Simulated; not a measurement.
## Molecular dynamics, with input and output: Si$_{2}$H$_{8}$SO (part 1 of 3)

The run: molecular dynamics of Si$_{2}$H$_{8}$SO. Method and program: RHF/6-31G*.

It belongs to a series of runs on one base structure; here: dynamics from the highest image of the converged band. Figures and captions count atoms from 1; the log counts them from 0 in places.

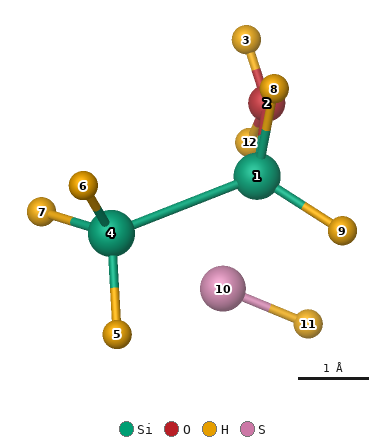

Figure 1. The input geometry (ball-and-stick view, seen at a tilt; atoms are numbered from 1 in the order of the input).

The input:
```yaml
crystal:
  periodic: [false, false, false]
  atoms:
    - { symbol: Si, position_ang: [0.046541, -0.416209, -0.115027] }
    - { symbol: O, position_ang: [-0.381834, -0.244847, 1.703006] }
    - { symbol: H, position_ang: [-0.532137, 0.604302, 2.11289] }
    - { symbol: Si, position_ang: [2.189371, 0.149363, -0.878903] }
    - { symbol: H, position_ang: [2.746412, -0.948738, -1.681377] }
    - { symbol: H, position_ang: [2.099068, 1.368243, -1.717165] }
    - { symbol: H, position_ang: [3.04695, 0.452473, 0.282135] }
    - { symbol: H, position_ang: [-0.822629, 0.777165, -0.356184] }
    - { symbol: H, position_ang: [-0.700657, -1.527351, -0.701231] }
    - { symbol: S, position_ang: [1.447396, -2.332969, 1.304654] }
    - { symbol: H, position_ang: [0.612764, -3.353872, 1.134932] }
    - { symbol: H, position_ang: [0.172255, -0.88366, 2.208869] }
basis:
  gaussian: { orbitals: "6-31G*" }
hamiltonian:
  xc: hf
md:
  timestep: 0.5
  n_steps: 200
  ensemble: nve
  temperature: 300.0
  initial_velocities: maxwell_boltzmann
  seed: 2434
```

Command:
```bash
dft run input.yaml --threads 1 --pin off --max-ram 2048MiB --backend cpu --events-out ev --progress --plain --runs-dir out
```

Log:
```
Engine: dft, aarch64-unknown-linux-gnu
Functional definition: HF
  exchange = exact_x
  correlation = 0
931 factors; integrals over basis functions are off by at most 6.2e-4 eV
mean field evaluation 1: about -28700.3085 eV, gradient 2.7e1 eV
mean field evaluation 2: about -28700.3994 eV, gradient 2.7e1 eV
mean field evaluation 4: about -28702.7143 eV, gradient 3.2e0 eV
mean field evaluation 8: about -28702.7511 eV, gradient 2.0e-4 eV
mean field -28702.75114779 eV, -1054.8066492577 hartree, gradient 1.9e-5 eV, S^2 0.000000; 0 other end points of the search recorded, 0 dependent functions left out
the calculation of the forces begins
reference -28702.75114779 eV, -1054.8066492577 hartree; 30, 30 occupied and 58, 58 virtual orbitals, 931 factors
md step     0: t =     0.00 fs  T =   300.0 K  F+E_penalty+E_count = -28702.75114779 eV  E_kin = 0.387780 eV  conserved = -28702.36336779 eV  (31 SCF iters)
these checks for a lower state are left out or cut short: starts, cluster_reference, orbital_swaps, neighbouring_geometries, increment
931 factors; integrals over basis functions are off by at most 6.3e-4 eV
mean field evaluation 16: about -28702.7460 eV, gradient 1.6e-3 eV
mean field -28702.74598501 eV, -1054.8064595293 hartree, gradient 2.4e-5 eV, S^2 0.000000; 0 other end points of the search recorded, 0 dependent functions left out
the calculation of the forces begins
reference -28702.74598501 eV, -1054.8064595293 hartree; 30, 30 occupied and 58, 58 virtual orbitals, 931 factors
md step     1: t =     0.50 fs  T =   296.1 K  F+E_penalty+E_count = -28702.74598501 eV  E_kin = 0.382704 eV  conserved = -28702.36328059 eV  (34 SCF iters)
[... from here on the SCF iterations and repeated set-up lines of each step are left out, up to the last step ...]
md step     2: t =     1.00 fs  T =   285.0 K  F+E_penalty+E_count = -28702.73139566 eV  E_kin = 0.368390 eV  conserved = -28702.36300525 eV  (34 SCF iters)
md step     3: t =     1.50 fs  T =   270.0 K  F+E_penalty+E_count = -28702.71170436 eV  E_kin = 0.349030 eV  conserved = -28702.36267461 eV  (26 SCF iters)
md step     4: t =     2.00 fs  T =   255.0 K  F+E_penalty+E_count = -28702.69206070 eV  E_kin = 0.329609 eV  conserved = -28702.36245158 eV  (26 SCF iters)
md step     5: t =     2.50 fs  T =   242.6 K  F+E_penalty+E_count = -28702.67596082 eV  E_kin = 0.313536 eV  conserved = -28702.36242480 eV  (26 SCF iters)
md step     6: t =     3.00 fs  T =   233.1 K  F+E_penalty+E_count = -28702.66388916 eV  E_kin = 0.301331 eV  conserved = -28702.36255853 eV  (26 SCF iters)
md step     7: t =     3.50 fs  T =   225.2 K  F+E_penalty+E_count = -28702.65382497 eV  E_kin = 0.291086 eV  conserved = -28702.36273884 eV  (25 SCF iters)
md step     8: t =     4.00 fs  T =   216.7 K  F+E_penalty+E_count = -28702.64295881 eV  E_kin = 0.280097 eV  conserved = -28702.36286202 eV  (26 SCF iters)
md step     9: t =     4.50 fs  T =   206.1 K  F+E_penalty+E_count = -28702.62932250 eV  E_kin = 0.266439 eV  conserved = -28702.36288319 eV  (34 SCF iters)
md step    10: t =     5.00 fs  T =   193.2 K  F+E_penalty+E_count = -28702.61255304 eV  E_kin = 0.249744 eV  conserved = -28702.36280939 eV  (26 SCF iters)
md step    11: t =     5.50 fs  T =   178.8 K  F+E_penalty+E_count = -28702.59382801 eV  E_kin = 0.231154 eV  conserved = -28702.36267362 eV  (26 SCF iters)
md step    12: t =     6.00 fs  T =   164.6 K  F+E_penalty+E_count = -28702.57533181 eV  E_kin = 0.212808 eV  conserved = -28702.36252350 eV  (26 SCF iters)
md step    13: t =     6.50 fs  T =   152.4 K  F+E_penalty+E_count = -28702.55945661 eV  E_kin = 0.197036 eV  conserved = -28702.36242061 eV  (25 SCF iters)
md step    14: t =     7.00 fs  T =   143.4 K  F+E_penalty+E_count = -28702.54781517 eV  E_kin = 0.185392 eV  conserved = -28702.36242330 eV  (26 SCF iters)
md step    15: t =     7.50 fs  T =   137.6 K  F+E_penalty+E_count = -28702.54036233 eV  E_kin = 0.177817 eV  conserved = -28702.36254508 eV  (26 SCF iters)
md step    16: t =     8.00 fs  T =   133.5 K  F+E_penalty+E_count = -28702.53524031 eV  E_kin = 0.172518 eV  conserved = -28702.36272191 eV  (26 SCF iters)
md step    17: t =     8.50 fs  T =   129.2 K  F+E_penalty+E_count = -28702.52979445 eV  E_kin = 0.166960 eV  conserved = -28702.36283410 eV  (26 SCF iters)
md step    18: t =     9.00 fs  T =   123.4 K  F+E_penalty+E_count = -28702.52236457 eV  E_kin = 0.159571 eV  conserved = -28702.36279315 eV  (26 SCF iters)
md step    19: t =     9.50 fs  T =   116.8 K  F+E_penalty+E_count = -28702.51357547 eV  E_kin = 0.150953 eV  conserved = -28702.36262222 eV  (25 SCF iters)
md step    20: t =    10.00 fs  T =   111.0 K  F+E_penalty+E_count = -28702.50597098 eV  E_kin = 0.143523 eV  conserved = -28702.36244765 eV  (25 SCF iters)
md step    21: t =    10.50 fs  T =   108.1 K  F+E_penalty+E_count = -28702.50213972 eV  E_kin = 0.139744 eV  conserved = -28702.36239598 eV  (26 SCF iters)
md step    22: t =    11.00 fs  T =   108.6 K  F+E_penalty+E_count = -28702.50284953 eV  E_kin = 0.140361 eV  conserved = -28702.36248868 eV  (36 SCF iters)
md step    23: t =    11.50 fs  T =   111.5 K  F+E_penalty+E_count = -28702.50670334 eV  E_kin = 0.144063 eV  conserved = -28702.36264010 eV  (26 SCF iters)
md step    24: t =    12.00 fs  T =   115.0 K  F+E_penalty+E_count = -28702.51137600 eV  E_kin = 0.148630 eV  conserved = -28702.36274568 eV  (26 SCF iters)
md step    25: t =    12.50 fs  T =   117.9 K  F+E_penalty+E_count = -28702.51518435 eV  E_kin = 0.152424 eV  conserved = -28702.36275998 eV  (25 SCF iters)
md step    26: t =    13.00 fs  T =   120.0 K  F+E_penalty+E_count = -28702.51781603 eV  E_kin = 0.155108 eV  conserved = -28702.36270771 eV  (25 SCF iters)
md step    27: t =    13.50 fs  T =   121.7 K  F+E_penalty+E_count = -28702.52001026 eV  E_kin = 0.157367 eV  conserved = -28702.36264334 eV  (25 SCF iters)
md step    28: t =    14.00 fs  T =   123.9 K  F+E_penalty+E_count = -28702.52274094 eV  E_kin = 0.160130 eV  conserved = -28702.36261100 eV  (26 SCF iters)
md step    29: t =    14.50 fs  T =   126.8 K  F+E_penalty+E_count = -28702.52651617 eV  E_kin = 0.163889 eV  conserved = -28702.36262753 eV  (26 SCF iters)
md step    30: t =    15.00 fs  T =   130.3 K  F+E_penalty+E_count = -28702.53108567 eV  E_kin = 0.168400 eV  conserved = -28702.36268604 eV  (26 SCF iters)
md step    31: t =    15.50 fs  T =   133.7 K  F+E_penalty+E_count = -28702.53553303 eV  E_kin = 0.172768 eV  conserved = -28702.36276525 eV  (26 SCF iters)
md step    32: t =    16.00 fs  T =   136.0 K  F+E_penalty+E_count = -28702.53862738 eV  E_kin = 0.175795 eV  conserved = -28702.36283227 eV  (26 SCF iters)
md step    33: t =    16.50 fs  T =   136.6 K  F+E_penalty+E_count = -28702.53937769 eV  E_kin = 0.176535 eV  conserved = -28702.36284240 eV  (26 SCF iters)
md step    34: t =    17.00 fs  T =   135.4 K  F+E_penalty+E_count = -28702.53773225 eV  E_kin = 0.174972 eV  conserved = -28702.36275997 eV  (26 SCF iters)
md step    35: t =    17.50 fs  T =   133.4 K  F+E_penalty+E_count = -28702.53507687 eV  E_kin = 0.172475 eV  conserved = -28702.36260208 eV  (26 SCF iters)
md step    36: t =    18.00 fs  T =   132.6 K  F+E_penalty+E_count = -28702.53389537 eV  E_kin = 0.171433 eV  conserved = -28702.36246189 eV  (25 SCF iters)
md step    37: t =    18.50 fs  T =   134.5 K  F+E_penalty+E_count = -28702.53633555 eV  E_kin = 0.173885 eV  conserved = -28702.36245072 eV  (26 SCF iters)
md step    38: t =    19.00 fs  T =   139.2 K  F+E_penalty+E_count = -28702.54256608 eV  E_kin = 0.179972 eV  conserved = -28702.36259423 eV  (26 SCF iters)
md step    39: t =    19.50 fs  T =   145.2 K  F+E_penalty+E_count = -28702.55041867 eV  E_kin = 0.187622 eV  conserved = -28702.36279703 eV  (26 SCF iters)
md step    40: t =    20.00 fs  T =   150.0 K  F+E_penalty+E_count = -28702.55680287 eV  E_kin = 0.193879 eV  conserved = -28702.36292435 eV  (26 SCF iters)
md step    41: t =    20.50 fs  T =   152.3 K  F+E_penalty+E_count = -28702.55972657 eV  E_kin = 0.196818 eV  conserved = -28702.36290840 eV  (26 SCF iters)
md step    42: t =    21.00 fs  T =   152.1 K  F+E_penalty+E_count = -28702.55936079 eV  E_kin = 0.196581 eV  conserved = -28702.36278015 eV  (26 SCF iters)
md step    43: t =    21.50 fs  T =   150.9 K  F+E_penalty+E_count = -28702.55762721 eV  E_kin = 0.195002 eV  conserved = -28702.36262532 eV  (26 SCF iters)
md step    44: t =    22.00 fs  T =   150.4 K  F+E_penalty+E_count = -28702.55690807 eV  E_kin = 0.194383 eV  conserved = -28702.36252478 eV  (26 SCF iters)
md step    45: t =    22.50 fs  T =   151.8 K  F+E_penalty+E_count = -28702.55878066 eV  E_kin = 0.196262 eV  conserved = -28702.36251884 eV  (26 SCF iters)
md step    46: t =    23.00 fs  T =   155.3 K  F+E_penalty+E_count = -28702.56335974 eV  E_kin = 0.200760 eV  conserved = -28702.36259996 eV  (26 SCF iters)
md step    47: t =    23.50 fs  T =   159.9 K  F+E_penalty+E_count = -28702.56939716 eV  E_kin = 0.206675 eV  conserved = -28702.36272215 eV  (26 SCF iters)
md step    48: t =    24.00 fs  T =   164.2 K  F+E_penalty+E_count = -28702.57500035 eV  E_kin = 0.212180 eV  conserved = -28702.36281995 eV  (34 SCF iters)
md step    49: t =    24.50 fs  T =   167.0 K  F+E_penalty+E_count = -28702.57867576 eV  E_kin = 0.215846 eV  conserved = -28702.36283015 eV  (35 SCF iters)
md step    50: t =    25.00 fs  T =   168.3 K  F+E_penalty+E_count = -28702.58032067 eV  E_kin = 0.217599 eV  conserved = -28702.36272129 eV  (36 SCF iters)
md step    51: t =    25.50 fs  T =   169.6 K  F+E_penalty+E_count = -28702.58169018 eV  E_kin = 0.219166 eV  conserved = -28702.36252386 eV  (26 SCF iters)
md step    52: t =    26.00 fs  T =   172.9 K  F+E_penalty+E_count = -28702.58586068 eV  E_kin = 0.223514 eV  conserved = -28702.36234642 eV  (26 SCF iters)
md step    53: t =    26.50 fs  T =   180.4 K  F+E_penalty+E_count = -28702.59553745 eV  E_kin = 0.233210 eV  conserved = -28702.36232757 eV  (27 SCF iters)
md step    54: t =    27.00 fs  T =   192.2 K  F+E_penalty+E_count = -28702.61096928 eV  E_kin = 0.248438 eV  conserved = -28702.36253111 eV  (26 SCF iters)
md step    55: t =    27.50 fs  T =   205.9 K  F+E_penalty+E_count = -28702.62903216 eV  E_kin = 0.266162 eV  conserved = -28702.36287060 eV  (25 SCF iters)
md step    56: t =    28.00 fs  T =   217.7 K  F+E_penalty+E_count = -28702.64453564 eV  E_kin = 0.281374 eV  conserved = -28702.36316134 eV  (34 SCF iters)
md step    57: t =    28.50 fs  T =   224.2 K  F+E_penalty+E_count = -28702.65299268 eV  E_kin = 0.289737 eV  conserved = -28702.36325569 eV  (34 SCF iters)
md step    58: t =    29.00 fs  T =   224.2 K  F+E_penalty+E_count = -28702.65288053 eV  E_kin = 0.289748 eV  conserved = -28702.36313204 eV  (34 SCF iters)
md step    59: t =    29.50 fs  T =   219.1 K  F+E_penalty+E_count = -28702.64604186 eV  E_kin = 0.283163 eV  conserved = -28702.36287884 eV  (34 SCF iters)
md step    60: t =    30.00 fs  T =   211.8 K  F+E_penalty+E_count = -28702.63638222 eV  E_kin = 0.273759 eV  conserved = -28702.36262293 eV  (25 SCF iters)
md step    61: t =    30.50 fs  T =   205.3 K  F+E_penalty+E_count = -28702.62790210 eV  E_kin = 0.265433 eV  conserved = -28702.36246894 eV  (26 SCF iters)
md step    62: t =    31.00 fs  T =   201.6 K  F+E_penalty+E_count = -28702.62303067 eV  E_kin = 0.260562 eV  conserved = -28702.36246840 eV  (25 SCF iters)
md step    63: t =    31.50 fs  T =   200.5 K  F+E_penalty+E_count = -28702.62178005 eV  E_kin = 0.259166 eV  conserved = -28702.36261412 eV  (26 SCF iters)
md step    64: t =    32.00 fs  T =   200.4 K  F+E_penalty+E_count = -28702.62186210 eV  E_kin = 0.259019 eV  conserved = -28702.36284270 eV  (26 SCF iters)
md step    65: t =    32.50 fs  T =   198.6 K  F+E_penalty+E_count = -28702.61971740 eV  E_kin = 0.256670 eV  conserved = -28702.36304738 eV  (34 SCF iters)
md step    66: t =    33.00 fs  T =   192.7 K  F+E_penalty+E_count = -28702.61221845 eV  E_kin = 0.249108 eV  conserved = -28702.36311056 eV  (34 SCF iters)
md step    67: t =    33.50 fs  T =   182.2 K  F+E_penalty+E_count = -28702.59848656 eV  E_kin = 0.235522 eV  conserved = -28702.36296465 eV  (34 SCF iters)
md step    68: t =    34.00 fs  T =   168.8 K  F+E_penalty+E_count = -28702.58086376 eV  E_kin = 0.218204 eV  conserved = -28702.36265935 eV  (25 SCF iters)
md step    69: t =    34.50 fs  T =   156.0 K  F+E_penalty+E_count = -28702.56406897 eV  E_kin = 0.201700 eV  conserved = -28702.36236864 eV  (26 SCF iters)
md step    70: t =    35.00 fs  T =   147.2 K  F+E_penalty+E_count = -28702.55252778 eV  E_kin = 0.190243 eV  conserved = -28702.36228485 eV  (26 SCF iters)
md step    71: t =    35.50 fs  T =   143.2 K  F+E_penalty+E_count = -28702.54750150 eV  E_kin = 0.185039 eV  conserved = -28702.36246222 eV  (26 SCF iters)
md step    72: t =    36.00 fs  T =   142.0 K  F+E_penalty+E_count = -28702.54629286 eV  E_kin = 0.183527 eV  conserved = -28702.36276556 eV  (26 SCF iters)
md step    73: t =    36.50 fs  T =   140.2 K  F+E_penalty+E_count = -28702.54424568 eV  E_kin = 0.181259 eV  conserved = -28702.36298660 eV  (25 SCF iters)
md step    74: t =    37.00 fs  T =   135.3 K  F+E_penalty+E_count = -28702.53787969 eV  E_kin = 0.174880 eV  conserved = -28702.36299921 eV  (25 SCF iters)
md step    75: t =    37.50 fs  T =   126.9 K  F+E_penalty+E_count = -28702.52686903 eV  E_kin = 0.164052 eV  conserved = -28702.36281720 eV  (26 SCF iters)
md step    76: t =    38.00 fs  T =   117.1 K  F+E_penalty+E_count = -28702.51392714 eV  E_kin = 0.151380 eV  conserved = -28702.36254712 eV  (33 SCF iters)
md step    77: t =    38.50 fs  T =   109.0 K  F+E_penalty+E_count = -28702.50321165 eV  E_kin = 0.140898 eV  conserved = -28702.36231376 eV  (26 SCF iters)
md step    78: t =    39.00 fs  T =   105.3 K  F+E_penalty+E_count = -28702.49836920 eV  E_kin = 0.136160 eV  conserved = -28702.36220924 eV  (26 SCF iters)
md step    79: t =    39.50 fs  T =   107.4 K  F+E_penalty+E_count = -28702.50104520 eV  E_kin = 0.138772 eV  conserved = -28702.36227365 eV  (26 SCF iters)
md step    80: t =    40.00 fs  T =   114.3 K  F+E_penalty+E_count = -28702.51023688 eV  E_kin = 0.147750 eV  conserved = -28702.36248732 eV  (26 SCF iters)
md step    81: t =    40.50 fs  T =   123.7 K  F+E_penalty+E_count = -28702.52261761 eV  E_kin = 0.159845 eV  conserved = -28702.36277226 eV  (26 SCF iters)
md step    82: t =    41.00 fs  T =   132.1 K  F+E_penalty+E_count = -28702.53380191 eV  E_kin = 0.170796 eV  conserved = -28702.36300621 eV  (34 SCF iters)
md step    83: t =    41.50 fs  T =   137.1 K  F+E_penalty+E_count = -28702.54027402 eV  E_kin = 0.177207 eV  conserved = -28702.36306661 eV  (34 SCF iters)
md step    84: t =    42.00 fs  T =   138.0 K  F+E_penalty+E_count = -28702.54124549 eV  E_kin = 0.178340 eV  conserved = -28702.36290566 eV  (34 SCF iters)
md step    85: t =    42.50 fs  T =   136.7 K  F+E_penalty+E_count = -28702.53929812 eV  E_kin = 0.176687 eV  conserved = -28702.36261149 eV  (26 SCF iters)
md step    86: t =    43.00 fs  T =   136.6 K  F+E_penalty+E_count = -28702.53896903 eV  E_kin = 0.176591 eV  conserved = -28702.36237762 eV  (26 SCF iters)
md step    87: t =    43.50 fs  T =   140.4 K  F+E_penalty+E_count = -28702.54382183 eV  E_kin = 0.181457 eV  conserved = -28702.36236434 eV  (25 SCF iters)
md step    88: t =    44.00 fs  T =   148.1 K  F+E_penalty+E_count = -28702.55405745 eV  E_kin = 0.191487 eV  conserved = -28702.36257082 eV  (25 SCF iters)
md step    89: t =    44.50 fs  T =   157.6 K  F+E_penalty+E_count = -28702.56652025 eV  E_kin = 0.203673 eV  conserved = -28702.36284742 eV  (25 SCF iters)
md step    90: t =    45.00 fs  T =   165.5 K  F+E_penalty+E_count = -28702.57692398 eV  E_kin = 0.213898 eV  conserved = -28702.36302637 eV  (26 SCF iters)
md step    91: t =    45.50 fs  T =   169.7 K  F+E_penalty+E_count = -28702.58242227 eV  E_kin = 0.219394 eV  conserved = -28702.36302860 eV  (26 SCF iters)
md step    92: t =    46.00 fs  T =   170.2 K  F+E_penalty+E_count = -28702.58289083 eV  E_kin = 0.220012 eV  conserved = -28702.36287881 eV  (26 SCF iters)
md step    93: t =    46.50 fs  T =   168.6 K  F+E_penalty+E_count = -28702.58060687 eV  E_kin = 0.217944 eV  conserved = -28702.36266311 eV  (26 SCF iters)
md step    94: t =    47.00 fs  T =   167.5 K  F+E_penalty+E_count = -28702.57892884 eV  E_kin = 0.216450 eV  conserved = -28702.36247901 eV  (26 SCF iters)
md step    95: t =    47.50 fs  T =   168.9 K  F+E_penalty+E_count = -28702.58074264 eV  E_kin = 0.218339 eV  conserved = -28702.36240344 eV  (25 SCF iters)
md step    96: t =    48.00 fs  T =   173.9 K  F+E_penalty+E_count = -28702.58722944 eV  E_kin = 0.224759 eV  conserved = -28702.36247070 eV  (26 SCF iters)
md step    97: t =    48.50 fs  T =   181.5 K  F+E_penalty+E_count = -28702.59731676 eV  E_kin = 0.234655 eV  conserved = -28702.36266135 eV  (25 SCF iters)
md step    98: t =    49.00 fs  T =   189.6 K  F+E_penalty+E_count = -28702.60800955 eV  E_kin = 0.245111 eV  conserved = -28702.36289900 eV  (25 SCF iters)
md step    99: t =    49.50 fs  T =   195.4 K  F+E_penalty+E_count = -28702.61560340 eV  E_kin = 0.252530 eV  conserved = -28702.36307304 eV  (34 SCF iters)
md step   100: t =    50.00 fs  T =   196.7 K  F+E_penalty+E_count = -28702.61740327 eV  E_kin = 0.254313 eV  conserved = -28702.36309044 eV  (34 SCF iters)
md step   101: t =    50.50 fs  T =   193.5 K  F+E_penalty+E_count = -28702.61312279 eV  E_kin = 0.250181 eV  conserved = -28702.36294194 eV  (35 SCF iters)
md step   102: t =    51.00 fs  T =   187.4 K  F+E_penalty+E_count = -28702.60499268 eV  E_kin = 0.242268 eV  conserved = -28702.36272506 eV  (26 SCF iters)
md step   103: t =    51.50 fs  T =   180.8 K  F+E_penalty+E_count = -28702.59628862 eV  E_kin = 0.233710 eV  conserved = -28702.36257824 eV  (26 SCF iters)
md step   104: t =    52.00 fs  T =   175.4 K  F+E_penalty+E_count = -28702.58928102 eV  E_kin = 0.226714 eV  conserved = -28702.36256675 eV  (26 SCF iters)
md step   105: t =    52.50 fs  T =   171.4 K  F+E_penalty+E_count = -28702.58423978 eV  E_kin = 0.221599 eV  conserved = -28702.36264080 eV  (25 SCF iters)
md step   106: t =    53.00 fs  T =   168.2 K  F+E_penalty+E_count = -28702.58011989 eV  E_kin = 0.217417 eV  conserved = -28702.36270279 eV  (26 SCF iters)
md step   107: t =    53.50 fs  T =   165.0 K  F+E_penalty+E_count = -28702.57598892 eV  E_kin = 0.213292 eV  conserved = -28702.36269708 eV  (26 SCF iters)
md step   108: t =    54.00 fs  T =   161.9 K  F+E_penalty+E_count = -28702.57189881 eV  E_kin = 0.209266 eV  conserved = -28702.36263265 eV  (25 SCF iters)
```

The run behind this (12 atoms in its input) took 7.1 min of wall time on one thread of Arm Neoverse V1, with a peak memory of 0.17 GiB. The host was shared with other jobs. The program was a development build.
